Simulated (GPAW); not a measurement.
**Dielectric function and optical constants of CuI (Marshite)**

Wanted: where CuI (Marshite) starts to absorb, how strongly, and its refractive index. The cell comes from an older database entry, whose edges can differ from later determinations, mostly by under a per cent.

Method: DFT, PBE, plane-wave PAW (GPAW data sets), scalar-relativistic, RPA, optical limit, in GPAW 26.7.0.

The database entry behind the starting cell differs from later determinations by our own check (about 0.15 % long (mineral sample)), so it need not match the best structure at ambient conditions.

## Step 1: The structure

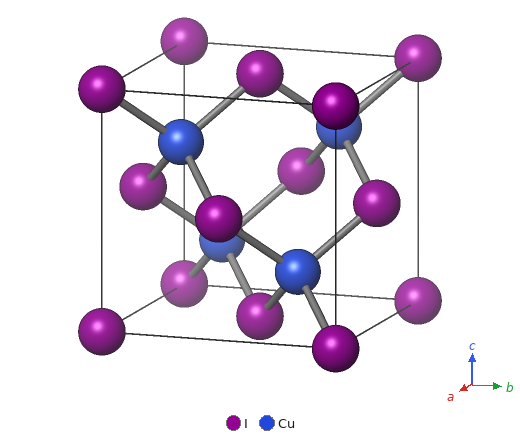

The cell as given, slightly off an axis (iodine purple, copper blue). This picture shows the conventional cell, with its axes. Bonds to atoms that aren't drawn are left out. Some periodic images of atoms are drawn too.

As a file:

```cif
data_structure
_symmetry_space_group_name_H-M 'P 1'
_symmetry_Int_Tables_number 1
_cell_length_a 4.2872
_cell_length_b 4.2872
_cell_length_c 4.2872
_cell_angle_alpha 60.000
_cell_angle_beta 60.000
_cell_angle_gamma 60.000
_cell_volume 55.72
loop_
_atom_site_label
_atom_site_type_symbol
_atom_site_fract_x
_atom_site_fract_y
_atom_site_fract_z
_atom_site_occupancy
I1 I 0.00000 0.00000 0.00000 1
Cu2 Cu 0.75000 0.75000 0.75000 1
```

## Step 2: Ground state

First the ground state: is it a metal or has it a gap?

This step: DFT, PBE, plane-wave PAW (GPAW data sets), scalar-relativistic, ground state (GPAW 26.7.0).

gs.py

```python
from ase import Atoms
from ase.dft.bandgap import bandgap
from gpaw import GPAW, PW, FermiDirac

atoms = Atoms(['I', 'Cu'],
              cell=[[0.000000000000, 3.031500000000, 3.031500000000],
                    [3.031500000000, 0.000000000000, 3.031500000000],
                    [3.031500000000, 3.031500000000, 0.000000000000]],
              scaled_positions=[[0.000000000000, 0.000000000000, 0.000000000000],
                                [0.750000000000, 0.750000000000, 0.750000000000]],
              pbc=[True, True, True])
atoms.calc = GPAW(mode=PW(500), xc='PBE', kpts={'size': (6, 6, 6), 'gamma': True},
                  occupations=FermiDirac(0.05), maxiter=150, txt='gs.txt')
print('energy (eV)', atoms.get_potential_energy())
print('Fermi level (eV)', atoms.calc.get_fermi_level())
print('valence electrons', atoms.calc.get_number_of_electrons())
print('gap (eV)', bandgap(atoms.calc, output=None)[0])
print('direct gap (eV)', bandgap(atoms.calc, direct=True, output=None)[0])
atoms.calc.write('gs.gpw')
```

Started as:

```
> OMP_NUM_THREADS=1 python gs.py
```

Numbers of over 12 decimals in the logs are rounded to 6 here.

The log of the run:

```text
__  _  _
 | _ |_)|_||  |
 |__||  | ||/\| - 26.7.0

Versions:
  Python: 3.12.14
  ASE:    3.29.0
  Numpy:  2.5.5
  Scipy:  1.18.1
  Libxc:  7.0.0

Input parameters:
  mode=PW(ecut=500.0),
  kpts=MonkhorstPack(size=(6, 6, 6), gamma=True),
  maxiter=150,
  occupations=Occupations(name='fermi-dirac', width=0.05, fixmagmom=False),
  xc=XC(name='PBE')

Diagonalizing LCAO Hamiltonian
Converting LCAO to pw mode

                     Cu

       I

Atoms  # Å, Bohr magnetons
|   | symbol |        x |        y |        z |    initial magnetic moments |
| 0 |      I | 0.000000 | 0.000000 | 0.000000 | ( 0.0000,  0.0000,  0.0000) |
| 1 |     Cu | 4.547250 | 4.547250 | 4.547250 | ( 0.0000,  0.0000,  0.0000) |

Unit cell  # Å
| periodic |        x |        y |        z |  lengths |    angles |
|      yes | 0.000000 | 3.031500 | 3.031500 | 4.287188 | 60.000000 |
|      yes | 3.031500 | 0.000000 | 3.031500 | 4.287188 | 60.000000 |
|      yes | 3.031500 | 3.031500 | 0.000000 | 4.287188 | 60.000000 |

Number of symmetries: 24
Symmetry operations  # r_c * U_cc + t_c -> r_c
|    | kind |            matrix            |
|  0 |  E   |  1, 0, 0,  0, 1, 0,  0, 0, 1 |
|  1 |  σ   |  1, 0, 0,  0, 0, 1,  0, 1, 0 |
|  2 |  σ   |  1, 0,-1,  0, 1,-1,  0, 0,-1 |
|  3 |  C3  |  1, 0,-1,  0, 0,-1,  0, 1,-1 |
|  4 |  C3  |  1,-1, 0,  0,-1, 1,  0,-1, 0 |
|  5 |  σ   |  1,-1, 0,  0,-1, 0,  0,-1, 1 |
|  6 |  σ   |  0, 1, 0,  1, 0, 0,  0, 0, 1 |
|  7 |  C3  |  0, 1, 0,  0, 0, 1,  1, 0, 0 |
|  8 |  C2  |  0, 1,-1,  1, 0,-1,  0, 0,-1 |
|  9 |  S4  |  0, 1,-1,  0, 0,-1,  1, 0,-1 |
| 10 |  C3  |  0, 0, 1,  1, 0, 0,  0, 1, 0 |
| 11 |  σ   |  0, 0, 1,  0, 1, 0,  1, 0, 0 |
| 12 |  S4  |  0, 0,-1,  1, 0,-1,  0, 1,-1 |
| 13 |  C3  |  0, 0,-1,  0, 1,-1,  1, 0,-1 |
| 14 |  S4  |  0,-1, 1,  1,-1, 0,  0,-1, 0 |
| 15 |  C2  |  0,-1, 1,  0,-1, 0,  1,-1, 0 |
| 16 |  C3  |  0,-1, 0,  1,-1, 0,  0,-1, 1 |
| 17 |  S4  |  0,-1, 0,  0,-1, 1,  1,-1, 0 |
| 18 |  S4  | -1, 1, 0, -1, 0, 1, -1, 0, 0 |
| 19 |  C3  | -1, 1, 0, -1, 0, 0, -1, 0, 1 |
| 20 |  C3  | -1, 0, 1, -1, 1, 0, -1, 0, 0 |
| 21 |  S4  | -1, 0, 1, -1, 0, 0, -1, 1, 0 |
| 22 |  σ   | -1, 0, 0, -1, 1, 0, -1, 0, 1 |
| 23 |  C2  | -1, 0, 0, -1, 0, 1, -1, 1, 0 |

BZ-sampling:
  Number of BZ points: 216
  Number of IBZ points: 16

  Monkhorst-Pack size: [6, 6, 6]
  Monkhorst-Pack shift: [0.083333, 0.083333, 0.083333]

K-points  # in reciprocal-cell coordinates
|     |                                coordinates |     weight |
|   0 | (  0.00000000,   0.00000000,   0.00000000) | 0.00462963 |
|   1 | (  0.16666667,   0.16666667,   0.00000000) | 0.02777778 |
|   2 | (  0.16666667,   0.16666667,   0.16666667) | 0.03703704 |
|   3 | (  0.33333333,   0.16666667,   0.16666667) | 0.05555556 |
|   4 | (  0.33333333,   0.33333333,  -0.33333333) | 0.05555556 |
|   5 | (  0.33333333,   0.33333333,   0.00000000) | 0.02777778 |
|   6 | (  0.33333333,   0.33333333,   0.16666667) | 0.11111111 |
|   7 | (  0.33333333,   0.33333333,   0.33333333) | 0.03703704 |
|   8 | (  0.50000000,   0.33333333,  -0.33333333) | 0.11111111 |
|   9 | (  0.50000000,   0.33333333,  -0.16666667) | 0.05555556 |
| ... |                                            |            |
|  15 | (  0.50000000,   0.50000000,   0.50000000) | 0.01851852 |

Plane wave coefficients: 1428
Cutoff: 500.0 eV

Spin-components: 1 (collinear spins)
Bands:           13
Projectors:      11
Spin-degeneracy: 2
Datatype:        complex128

Parallelization:
  kpt:    1
  domain: 1
  band:   1

Density:
  Valence electrons: 18.0
  Components: 1
  Grid points: [24 24 24]
  Charge: 0.0  # |e|

Potential:
  Grid points: [24 24 24]

species:
  I:
    name:    Iodine
    id:
    Z:       53.0
    valence: 7
    core:    46
    charge:  0.0  # [|e|]
    compensation charges:
      type: gauss
      rc: 0.37  # [Å]
      lmax: 2
    cutoffs:
      filter: 2.06  # [Å]
      core: 2.90  # [Å]
    projectors
    | kind |    occ | energy [eV] | rcut [Å] |
    |   5s |  2.000 |     -17.382 |    1.164 |
    |   5p |  5.000 |      -7.088 |    1.164 |
    |    s |        |       9.829 |    1.164 |
    |    p |        |      20.123 |    1.164 |
    |    d |        |       0.000 |    1.164 |

    Using partial waves for I as LCAO basis

  Cu:
    name:    Copper
    id:
    Z:       29.0
    valence: 11
    core:    18
    charge:  0.0  # [|e|]
    compensation charges:
      type: gauss
      rc: 0.33  # [Å]
      lmax: 2
    cutoffs:
      filter: 2.06  # [Å]
      core: 2.43  # [Å]
    projectors
    | kind |    occ | energy [eV] | rcut [Å] |
    |   4s |  1.000 |      -4.609 |    1.164 |
    |   4p |  0.000 |      -0.698 |    1.164 |
    |   3d | 10.000 |      -5.039 |    1.058 |
    |    s |        |      22.603 |    1.164 |
    |    p |        |      26.513 |    1.164 |
    |    d |        |      22.172 |    1.058 |

    Using partial waves for Cu as LCAO basis

Reference energy: -238562.247507  # eV

eigensolver:
  PPCG
  Converge bands: occupied
  niter=2

density mixing:
  MSR1-Mixer
  Pratt-step length: 0.05
  Maximum mixing coefficient: 0.75
  Old densities: 10
  SVD Regularization: 0.005
  Good broyden scale: 1.0
  Trust region scale: 1.0
  Backstep threshold: 4.0
  History deletion threshold: 6.0
  Fourier metric: weight=20.0, sigma=0.015

occupation numbers:
  Fermi-Dirac:
    width: 0.0500  # eV

poisson solver:
  ecut: 4000.0  # eV

xc functional:
  name: PBE with 2 nearest neighbor stencil

convergence criteria:
- Maximum [total energy] change in last 3 cyles: 0.0005 eV / valence electron
- Maximum integral of absolute [dens]ity change: 0.0001 electrons / valence electron
- Maximum integral of absolute [eigenst]ate change: 4e-08 eV^2 / valence electron
maximum number of iterations: 150

SCF iterations
|iter     |      energy | eigst |  dens |
|iter:   1||   -5.647788 | +0.24 |       |
|iter:   2||   -5.557613 | -2.00 | -1.30 |
|iter:   3||   -5.444529 | -1.49 | -1.38 |
|iter:   4||   -5.442684 | -3.55 | -1.73 |
|iter:   5||   -5.441276c| -3.45 | -1.90 |
|iter:   6||   -5.441305c| -4.98 | -3.02 |
|iter:   7||   -5.441324c| -5.93 | -3.33 |
|iter:   8||   -5.441324c| -7.19 | -4.18c|
|iter:   9||   -5.441324c| -7.48c| -4.67c|

Converged in 9 steps
SCF loop duration: 5.865 s (0.652 s/step)
Energy contributions relative to reference atoms: (reference = -238562.247507)

Energy contributions:
  Kinetic:           1.497918
  Coulomb:          -2.137546
  Zero:              0.015780
  External:          0.000000
  Xc:               -4.817476
  Entropy:          -0.000000
  Spinorbit:         0.000000
  ----------------------------
  Free energy:      -5.441324
  Extrapolated:     -5.441324

dipole moment: (-27.537024, -27.537024, -27.537024)  # |e|*Ang

Fermi level: 5.073
Eigenvalues  # (at kpt = [0.000, 0.000, 0.000])
| band index |      eig [eV] | occ [0-2] |
|          0 |        -9.551 |     2.000 |
|          1 |         0.824 |     2.000 |
|          2 |         0.824 |     2.000 |
|          3 |         0.824 |     2.000 |
|          4 |         2.634 |     2.000 |
|          5 |         2.634 |     2.000 |
|          6 |         4.474 |     2.000 |
|          7 |         4.474 |     2.000 |
|          8 |         4.474 |     2.000 |
|          9 |         5.612 |     0.000 |
|         10 |         9.359 |     0.000 |
|         11 |         9.359 |     0.000 |
|         12 |         9.359 |     0.000 |

Gap: 1.137 eV
Transition (v -> c):
  (s=0, k=0, n=8, [0.00, 0.00, 0.00]) -> (s=0, k=0, n=9, [0.00, 0.00, 0.00])
No difference between direct/indirect transitions

--- standard output ---
energy (eV) -5.441324
Fermi level (eV) 5.073370
valence electrons 18.0
gap (eV) 1.137254
direct gap (eV) 1.137254
```

It took 7.3 s on 1 thread of Arm Neoverse V1, shared host; peak memory 0.14 GiB.

Read-outs, printed or worked out from the files:

```
energy                 : -5.441 eV
Fermi energy           : 5.073 eV
gap on the k-mesh      : 1.137 eV
direct gap on the mesh : 1.137 eV
electrons              : 18
```

There is a gap, 1.14 eV on this mesh (points off the mesh can give less), so no carriers' term is needed.

## Step 3: Bands for the response

The response needs many more empty bands than the density does.

This step: DFT, PBE, plane-wave PAW (GPAW data sets), scalar-relativistic, bands at fixed density (GPAW 26.7.0).

nscf.py

```python
from ase.dft.bandgap import bandgap
from gpaw import GPAW, FermiDirac

calc = GPAW('gs.gpw').fixed_density(kpts={'size': (10, 10, 10), 'gamma': True}, nbands=43, convergence={'bands': 37},
                                    occupations=FermiDirac(0.001), txt='nscf.txt')
print('gap (eV)', bandgap(calc, output=None)[0])
print('direct gap (eV)', bandgap(calc, direct=True, output=None)[0])
print('top band over the Fermi level (eV)', min(calc.get_eigenvalues(kpt=k)[36] for k in range(len(calc.get_ibz_k_points()))) - calc.get_fermi_level())
calc.write('full.gpw', mode='all')
```

Started as:

```
> OMP_NUM_THREADS=1 python nscf.py
```

The log of the run:

```text
Diagonalizing LCAO Hamiltonian
Converting LCAO to pw mode
convergence criteria:
- Maximum integral of absolute [eigenst]ate change: 4e-08 eV^2 / valence electron
maximum number of iterations: 150

SCF iterations
|iter     |      energy | eigst |  dens |
|iter:   1||             | +3.58 |       |
|iter:   2||             | +2.09 |       |
|iter:   3||             | +1.15 |       |
|iter:   4||             | +0.22 |       |
|iter:   5||             | -0.65 |       |
|iter:   6||             | -1.46 |       |
|iter:   7||             | -2.20 |       |
|iter:   8||             | -2.90 |       |
|iter:   9||             | -3.54 |       |
|iter:  10||             | -4.16 |       |
|iter:  11||             | -4.68 |       |
|iter:  12||             | -5.19 |       |
|iter:  13||             | -5.62 |       |
|iter:  14||             | -6.06 |       |
|iter:  15||             | -6.50 |       |
|iter:  16||             | -6.91 |       |
|iter:  17||             | -7.38 |       |
|iter:  18||             | -7.80c|       |
SCF steps: 18
  __  _  _
 | _ |_)|_||  |
 |__||  | ||/\| - 26.7.0

Versions:
  Python: 3.12.14
  ASE:    3.29.0
  Numpy:  2.5.5
  Scipy:  1.18.1
  Libxc:  7.0.0

Input parameters:
  mode=PW(ecut=500.0),
  convergence={'bands': 37},
  gpts=array([24, 24, 24]),
  kpts=MonkhorstPack(size=(10, 10, 10), gamma=True),
  maxiter=150,
  nbands=43,
  occupations=Occupations(name='fermi-dirac', width=0.001, fixmagmom=False),
  parallel={},
  xc=XC(name='PBE')

--- standard output ---
gap (eV) 1.137254
direct gap (eV) 1.137254
top band over the Fermi level (eV) 29.621452
```

The job ended after 89 s (1 thread; peak memory 0.21 GiB).

[end of part 1 of 2]

[Machine, clock and banner lines and Python warnings are left out of the logs.]

[Logs are printed without paths, hosts, clocks, repeated set-up lines and the standing remarks that a program may print on its own settings, such as how far it seeks lower states.]

[Hosts, paths, dates, database ids (printed as entryN), source tags and the programs' standing remarks are cut or masked in the printed files.]
